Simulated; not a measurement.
# HfTe2 monolayer (2H) under biaxial strain in the plane of the sheet, part 2 of 3

Aim: how do the optical modes of HfTe2 monolayer (2H) shift and split under this strain?

DFT LDA, scalar-relativistic, plane waves, PAW; PAW set soft_1.

So far: Set-up; Bringing the structure to rest.

## 3. Tight relaxation

Phonons need small forces and stress, so the relaxation is finished with tight tolerances on 12×12×1 k points.

Contents of input.yaml:

```yaml
crystal:
  lattice:
    - [3.8019099727, 0.0, 0.0]
    - [-1.9009549863, 3.2925506192, 0.0]
    - [0.0, 0.0, 31.0]
  atoms:
    - { symbol: Hf, position: [0.3333333333, 0.6666666667, 0.3225806452] }
    - { symbol: Te, position: [0.6666666667, 0.3333333333, 0.3816277005] }
    - { symbol: Te, position: [0.6666666667, 0.3333333333, 0.2635335898] }
  periodic: [true, true, false]
kpoints:
  mp_grid: { grid: [12, 12, 1] }
hamiltonian:
  xc: lda
  pseudopotentials: { kind: paw, paw: { folder: soft_1 }, xc_functional: pbe }
scf:
  occupations: { method: gaussian, width: 0.02 }
output:
  forces: true
  stress: true
  eigenvalues: true
  write_density: true
  write_potential: true
  elf: true
  volumetric_format: npy
relax:
  adjacent_minimum: "off"
  f_tol: 0.001
  max_steps: 60
  cell: { stress_2d_tol: 0.002 }
```

The run is started by

```sh
> dft run input.yaml --threads 4 --pin off --max-ram 16384MiB --backend cpu --events-out ev --progress --plain --runs-dir out
```

Numbers of over 12 decimals in the logs are rounded to 6 here.

Output:

```text
[...]
Crystal: 3 atoms, lattice volume = 388.057 Å³
Basis set: ecut = 420 eV, 7615 PW (Γ)
Bands: 35, of which v1, the nominal top of the filled ones, is band 29 counted from 1 (28 counted from 0)
Symmetry: 12 space group operations
[...]
k-points: 19 of 144 (time reversal used)
[...]
--- Relaxed structure (3 steps of the walk, 2 accepted, 1 SCFs on fresh bases) ---
[...]
cell:  # Å, volume = 388.0596 Å³
    - [3.801921, -2.8867663233339622e-11, 0]
    - [-1.900960, 3.292560, 0]
    - [0, 0, 31.0]
  atoms:
    - { symbol: Hf, position: [0.333333, 0.666667, 0.322581] }
    - { symbol: Te, position: [0.666667, 0.333333, 0.381622] }
    - { symbol: Te, position: [0.666667, 0.333333, 0.263539] }
[key lines of the parts left out:]
SCF converged after 11 iterations
Free energy (F): -29133.849032 eV
Fermi energy:    -5.479579 eV
P = ½ c Tr σ = -0.0002 N/m
```

Run time: 30 s. Hardware: 4 threads of Arm Neoverse V2, shared host; peak memory 0.74 GiB; 2 min of CPU time.

Little changed from the start: no atom moved by 0.005 Å and no cell edge by 0.1 %.

This step gave:

```
gap on the k-mesh : 0.1095 eV
```

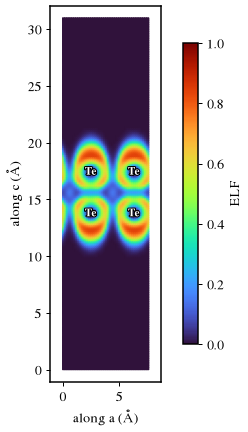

ELF in the ac plane at fractional y = 0.333, with atoms of Te within 0.2 Å of it. It is the smooth field of the valence electrons, not physical close to the nuclei.

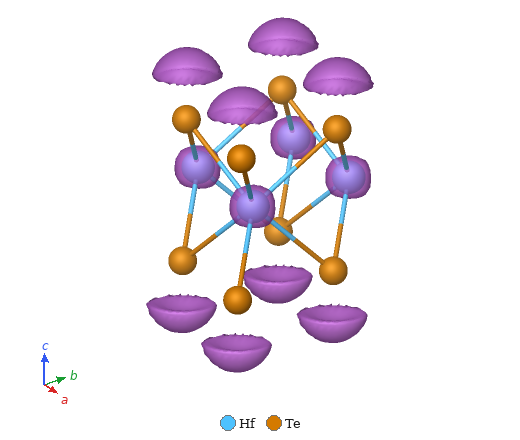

Surface of ELF = 0.78. 2×2×1 cells are drawn.

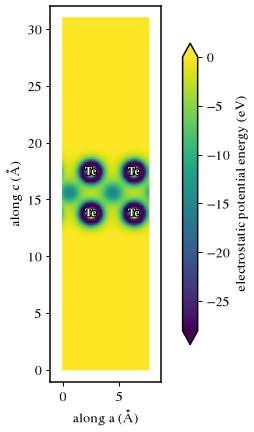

Electrostatic potential energy in the ac plane at fractional y = 0.333, with atoms of Te within 0.2 Å of it. With pseudopotentials it is smooth inside the atoms' cores, unlike the true potential.

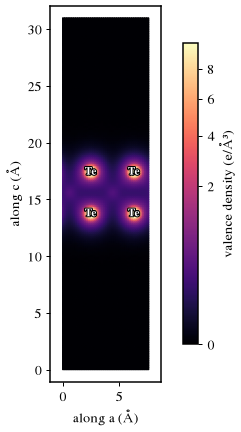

Valence density in the ac plane at fractional y = 0.333, with atoms of Te within 0.2 Å of it. It is the smooth field of the valence electrons, not physical close to the nuclei. The colour scale is stretched toward low values.

The largest force component left is 0.0076 meV/Å, within the tolerances set.

## 4. Modes at rest

Phonons follow from the second derivative of the energy, found here by linear response.

The modes at rest are the reference of the series.

input.yaml, the sections that differ from step 3:

```yaml
crystal:
  lattice:
    - [3.8019208911, 0.0, 0.0]
    - [-1.9009604455, 3.2925600749, 0.0]
    - [0.0, 0.0, 31.0]
  atoms:
    - { symbol: Hf, position: [0.3333333333, 0.6666666667, 0.3225806452] }
    - { symbol: Te, position: [0.6666666667, 0.3333333333, 0.3816222871] }
    - { symbol: Te, position: [0.6666666667, 0.3333333333, 0.2635390032] }
  periodic: [true, true, false]
output:
  eigenvalues: true
phonons:
  method: dfpt
# kpoints, hamiltonian, scf: as in step 3
# relax: removed
```

Output:

```text
Warning: crystal.symmetry: narrowed to the stabiliser of the run's FFT grids — unitary ops 12 → 6. A phonons.method: dfpt run fills in the rows of the dynamical matrix that it does not solve by its symmetry operations, which is exact only for operations that map its FFT grids onto themselves: filled in by any other, the frequencies could depend on the order in which like atoms are typed, or, by more than the grids' own error, on where the crystal sits among the grids' points. Excluded: 6 operations. The run can therefore solve more perturbations, solve them on more k-points, or both, and cost more. [rest of the remark cut]
[...]
Crystal: 3 atoms, lattice volume = 388.060 Å³
Basis set: ecut = 420 eV, 7615 PW (Γ), exchange–correlation on 54×54×432 points (8 copies of the dense FFT grid, shifted against one another)
Bands: 35, of which v1, the nominal top of the filled ones, is band 29 counted from 1 (28 counted from 0)
Symmetry: 12 space group operations
k-points: 43 of 144 (irreducible under 2 space group operations, time reversal used)
[...]
SCF iter  14: F=-29133.849009 eV  HF=-29133.849009 eV  |F-HF|=1.46e-11  |Δ(HF+E_count)|=  7.64e-11  Δρ=1.82e-8  dr2=5.26e-12  ethr=1.00e-12  ⟨swp⟩=7.2  Hψ=8058  notcnv=0
SCF 1 converged in 14 iterations: F = -29133.849009 eV  dr2 = 5.26e-12
[...]
DFPT response loops at Γ: preconditioner auto → none (partly filled bands, converged f_vac=0.755); β = 0.50; Broyden in place of MSR1
SCF converged after 14 iterations
Free energy (F): -29133.849009 eV
[...]
Internal energy: -29133.849008 eV  (E = F + TS)
E sigma→0 (E₀):  -29133.849009 eV
Entropy (-TS):   -0.000000 eV (-0.000 meV/atom)
Fermi energy:    -5.479604 eV
[...]
--- Band table (eV; the first three rows and the last of 43) ---
  k-point 0: bands = [... 25 lower, -6.5190, -6.5190, -5.5325, -5.5325, -4.3118, -2.0737, -2.0737, -1.9076, ... 2 higher]
  k-point 1: bands = [... 25 lower, -6.6421, -6.4670, -5.6870, -5.6712, -4.3591, -2.2528, -2.2263, -2.0122, ... 2 higher]
  k-point 2: bands = [... 25 lower, -6.9880, -6.3290, -6.0448, -5.9894, -4.5760, -2.6007, -2.2961, -2.2305, ... 2 higher]
  k-point 42: bands = [... 25 lower, -8.2889, -7.6523, -7.5744, -6.2517, -4.7495, -2.6026, -2.1547, -1.8167, ... 2 higher]
--- Phonons (Γ-DFPT): 6 representative perturbations + reference, on 43 of 144 k-points (Σ response iterations 27) ---
  ASR residual: 1.474e-4 → 0.000e0 eV/Å²; symmetrization residual: 3.025e-5 eV/Å²
  The last average, over the group as it would stand without the narrowing to the FFT grids, took up to 3.180e-5 eV/Å² of the zone centre's force constants
  ASR residual per site (eV/Å²): 3.18e-5 1.47e-4 7.25e-5
  Γ frequencies (cm⁻¹): 0.00 0.00 0.00 59.87 59.87 124.21 124.21 160.29 183.04
  non-analytic LO–TO correction: not included (Born effective charges unavailable; polar crystals: no LO–TO splitting at Γ)
```

Elapsed: 2 min, on 4 threads; peak memory 1.9 GiB; 7.7 min of CPU time.

This step gave:

```yaml
sum_rule_residual_before_enforcement: 1.47e-4 eV/Å²
point_group: -6m2
highest_optical_mode_at_the_zone_centre_no_lo_to_term: 183.0 cm⁻¹
lowest_optical_zone_centre_mode: 59.87 cm⁻¹
```

Without the LO-TO term. Patterns of degenerate modes are one choice out of their space. The modes at Γ (shares of kinetic energy by element, %):

| mode | frequency (cm⁻¹) | symmetry | Hf % | Te % |
| --- | --- | --- | --- | --- |
| 1 | 0.0 | acoustic | 41 | 59 |
| 2 | 0.0 | acoustic | 41 | 59 |
| 3 | 0.0 | acoustic | 41 | 59 |
| 4 | 59.9 | E'' | 0 | 100 |
| 5 | 59.9 | E'' | 0 | 100 |
| 6 | 124.2 | E' | 59 | 41 |
| 7 | 124.2 | E' | 59 | 41 |
| 8 | 160.3 | A1' | 0 | 100 |
| 9 | 183.0 | A2'' | 59 | 41 |

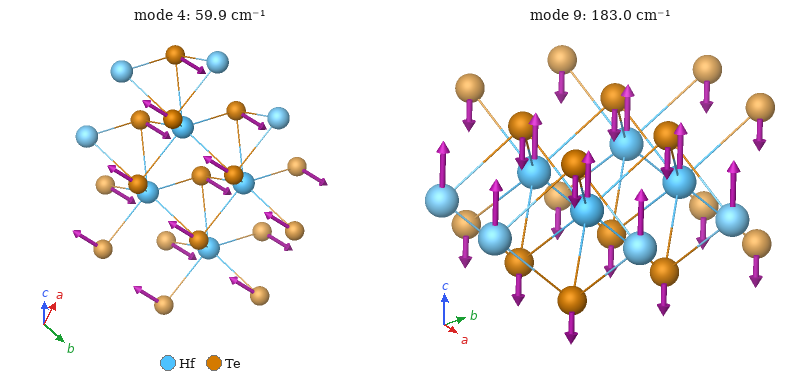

Displacement patterns of modes 4 and 9 at Γ; arrows are exaggerated. 2×2×1 cells are drawn. Some periodic images of atoms are drawn too.

Before it was imposed, the acoustic sum rule was missed by 1.5e-4 eV/Å². Small misses are needed for a sound result but don't prove that mesh and cutoff are converged. The lowest optical mode is real, 59.9 cm⁻¹.

## 5. Relaxation of a member: biaxial strain of +1 % in the plane of the sheet

The cell takes a biaxial strain of +1 % in the plane of the sheet. The cell is held, and the atoms relax in it.

input.yaml, the sections that differ from step 4:

```yaml
crystal:
  lattice:
    - [3.8399401, 0.0, 0.0]
    - [-1.91997005, 3.3254856756, 0.0]
    - [0.0, 0.0, 31.0]
  atoms:
    - { symbol: Hf, position: [0.3333333333, 0.6666666667, 0.3225806452] }
    - { symbol: Te, position: [0.6666666667, 0.3333333333, 0.3816222871] }
    - { symbol: Te, position: [0.6666666667, 0.3333333333, 0.2635390032] }
  periodic: [true, true, false]
output:
  forces: true
  stress: true
  eigenvalues: true
relax:
  adjacent_minimum: "off"
  f_tol: 0.001
  max_steps: 60
# kpoints, hamiltonian, scf: as in step 4
# phonons: removed
```

Output:

```text
[...]
--- Relaxed structure (4 steps of the walk, 3 accepted, 0 SCFs on fresh bases) ---
  F+E_penalty+E_count = -29133.84228820 eV   max|allowed force component| = 3.741e-5 eV/Å
  cell:  # Å, volume = 395.8596 Å³
    - [3.839940, 0.0, 0.0]
    - [-1.919970, 3.325486, 0.0]
    - [0.0, 0.0, 31.0]
  atoms:
    - { symbol: Hf, position: [0.333333, 0.666667, 0.322581] }
    - { symbol: Te, position: [0.666667, 0.333333, 0.381275] }
    - { symbol: Te, position: [0.666667, 0.333333, 0.263887] }
[key lines of the parts left out:]
SCF converged after 5 iterations
Free energy (F): -29133.842288 eV
Fermi energy:    -5.544660 eV
P = ½ c Tr σ = -0.8474 N/m
```

Wall time 24 s (4 threads); peak memory 0.75 GiB.

Step by step:

| step | energy less that of the first step (eV) | largest force component (eV/Å) |
| --- | --- | --- |
| 1 | 0.0000 | 0.1272 |
| 2 | 0.0054 | 0.2895 |
| 3 | -0.0014 | 0.0039 |
| 4 | -0.0014 | 0.0000 |

Relaxation step 2 was tried and not accepted.

Forces are held to the 12 operations that the run works with; a distortion that breaks them can't arise in this run.

The atoms that moved most (Å):

| atom | dx | dy | dz | length |
| --- | --- | --- | --- | --- |
| Te3 | 0.000 | 0.000 | 0.011 | 0.011 |
| Te2 | 0.000 | 0.000 | -0.011 | 0.011 |

Final coordinates:

```xyz
3
Lattice="3.8399 0.0000 0.0000 -1.9200 3.3255 0.0000 0.0000 0.0000 31.0000" Properties=species:S:1:pos:R:3
Hf    0.0000    2.2170   10.0000
Te    1.9200    1.1085   11.8195
Te    1.9200    1.1085    8.1805
```

Numbers from this step:

| Item | Value |
| --- | --- |
| gap on the k-mesh | 0.2170 eV |
| area per atom | 4.257 Å² |

The largest force component left is 0.037 meV/Å.

## 6. Zone-centre modes of the member: biaxial strain of +1 % in the plane of the sheet

The zone-centre modes follow for biaxial strain of +1 % in the plane of the sheet.

input.yaml, the sections that differ from step 5:

```yaml
crystal:
  lattice:
    - [3.8399401, 0.0, 0.0]
    - [-1.91997005, 3.3254856756, 0.0]
    - [0.0, 0.0, 31.0]
  atoms:
    - { symbol: Hf, position: [0.3333333333, 0.6666666667, 0.3225806452] }
    - { symbol: Te, position: [0.6666666667, 0.3333333333, 0.3812746466] }
    - { symbol: Te, position: [0.6666666667, 0.3333333333, 0.2638866437] }
  periodic: [true, true, false]
output:
  eigenvalues: true
phonons:
  method: dfpt
# kpoints, hamiltonian, scf: as in step 5
# relax: removed
```

Output:

```text
[...]
Crystal: 3 atoms, lattice volume = 395.860 Å³
Basis set: ecut = 420 eV, 7711 PW (Γ), exchange–correlation on 54×54×432 points (8 copies of the dense FFT grid, shifted against one another)
Bands: 35, of which v1, the nominal top of the filled ones, is band 29 counted from 1 (28 counted from 0)
Symmetry: 12 space group operations
k-points: 43 of 144 (irreducible under 2 space group operations, time reversal used)
[...]
SCF iter  14: F=-29133.842268 eV  HF=-29133.842268 eV  |F-HF|=9.09e-11  |Δ(HF+E_count)|=  4.37e-11  Δρ=9.09e-9  dr2=1.38e-12  ethr=1.00e-12  ⟨swp⟩=7.3  Hψ=7535  notcnv=0
SCF 1 converged in 14 iterations: F = -29133.842268 eV  dr2 = 1.38e-12
[...]
DFPT response loops at Γ: preconditioner auto → none (the input reference at scf.mixing.eps_inf says where Resta's filter doesn't serve); β = 0.50; Broyden in place of MSR1
SCF converged after 14 iterations
Free energy (F): -29133.842268 eV
[...]
Internal energy: -29133.842268 eV  (E = F + TS)
E sigma→0 (E₀):  -29133.842268 eV
Fermi energy:    -5.544696 eV
[...]
--- Band table (eV; the first three rows and the last of 43) ---
  k-point 0: bands = [... 25 lower, -6.6324, -6.4866, -5.6522, -5.6522, -4.2956, -2.1929, -2.1929, -2.0115, ... 2 higher]
  k-point 1: bands = [... 25 lower, -6.6017, -6.5826, -5.8001, -5.7613, -4.3520, -2.3394, -2.3258, -2.1130, ... 2 higher]
  k-point 2: bands = [... 25 lower, -6.9873, -6.4498, -6.1441, -6.0102, -4.5881, -2.6327, -2.4028, -2.3273, ... 2 higher]
  k-point 42: bands = [... 25 lower, -8.3169, -7.6844, -7.5781, -6.2391, -4.7992, -2.6992, -2.3117, -1.8710, ... 2 higher]
[...]
ASR residual: 2.464e-4 → 0.000e0 eV/Å²; symmetrization residual: 4.536e-5 eV/Å²
[...]
ASR residual per site (eV/Å²): 2.46e-4 1.83e-5 8.66e-5
  Γ frequencies (cm⁻¹): 0.00 0.00 0.00 57.18 57.18 127.93 127.93 159.51 179.41
[...]
```

Wall time 2 min (4 threads); peak memory 2 GiB.

Numbers from this step:

```yaml
sum_rule_residual_before_enforcement: 2.46e-4 eV/Å²
highest_optical_mode_at_the_zone_centre_no_lo_to_term: 179.4 cm⁻¹
lowest_optical_zone_centre_mode: 57.18 cm⁻¹
```

Without the LO-TO term. Patterns of degenerate modes are one choice out of their space. The modes at Γ (shares of kinetic energy by element, %):

| mode | frequency (cm⁻¹) | symmetry | Hf % | Te % |
| --- | --- | --- | --- | --- |
| 1 | 0.0 | acoustic | 41 | 59 |
| 2 | 0.0 | acoustic | 41 | 59 |
| 3 | 0.0 | acoustic | 41 | 59 |
| 4 | 57.2 | E'' | 0 | 100 |
| 5 | 57.2 | E'' | 0 | 100 |
| 6 | 127.9 | E' | 59 | 41 |
| 7 | 127.9 | E' | 59 | 41 |
| 8 | 159.5 | A1' | 0 | 100 |
| 9 | 179.4 | A2'' | 59 | 41 |

The lowest optical mode is real, 57.2 cm⁻¹, and the highest lies at 179.4 cm⁻¹.

## 7. Relaxation of a member: biaxial strain of +5 % in the plane of the sheet

The cell takes a biaxial strain of +5 % in the plane of the sheet. The cell is held, and the atoms relax in it.

input.yaml, the sections that differ from step 6:

```yaml
crystal:
  lattice:
    - [3.9920169356, 0.0, 0.0]
    - [-1.9960084678, 3.4571880785, 0.0]
    - [0.0, 0.0, 31.0]
  atoms:
    - { symbol: Hf, position: [0.3333333333, 0.6666666667, 0.3225806452] }
    - { symbol: Te, position: [0.6666666667, 0.3333333333, 0.3802944579] }
    - { symbol: Te, position: [0.6666666667, 0.3333333333, 0.2648668325] }
  periodic: [true, true, false]
output:
  forces: true
  stress: true
  eigenvalues: true
relax:
  adjacent_minimum: "off"
  f_tol: 0.001
  max_steps: 60
# kpoints, hamiltonian, scf: as in step 6
# phonons: removed
```

Output:

```text
[...]
Crystal: 3 atoms, lattice volume = 427.836 Å³
Basis set: ecut = 420 eV, 8419 PW (Γ)
Bands: 35, of which v1, the nominal top of the filled ones, is band 29 counted from 1 (28 counted from 0)
Symmetry: 12 space group operations
[...]
k-points: 19 of 144 (time reversal used)
[...]
--- Relaxed structure (4 steps of the walk, 3 accepted, 0 SCFs on fresh bases) ---
  F+E_penalty+E_count = -29133.69102483 eV   max|allowed force component| = 3.111e-5 eV/Å
  cell:  # Å, volume = 427.8358 Å³
    - [3.992017, 0.0, 0.0]
    - [-1.996008, 3.457188, 0.0]
    - [0.0, 0.0, 31.0]
  atoms:
    - { symbol: Hf, position: [0.333333, 0.666667, 0.3225806452] }
    - { symbol: Te, position: [0.666667, 0.333333, 0.379990] }
    - { symbol: Te, position: [0.666667, 0.333333, 0.265171] }
[key lines of the parts left out:]
SCF converged after 4 iterations
Free energy (F): -29133.691025 eV
Fermi energy:    -5.699955 eV
P = ½ c Tr σ = -3.7005 N/m
```

Wall time 23 s (4 threads); peak memory 0.79 GiB.

(Continued in part 3 of 3.)

[Logs are printed without paths, hosts, clocks, repeated set-up lines and the standing remarks that a program may print on its own settings, such as how far it seeks lower states.]

[Hosts, paths, dates, database ids (printed as entryN), source tags and the programs' standing remarks are cut or masked in the printed files.]
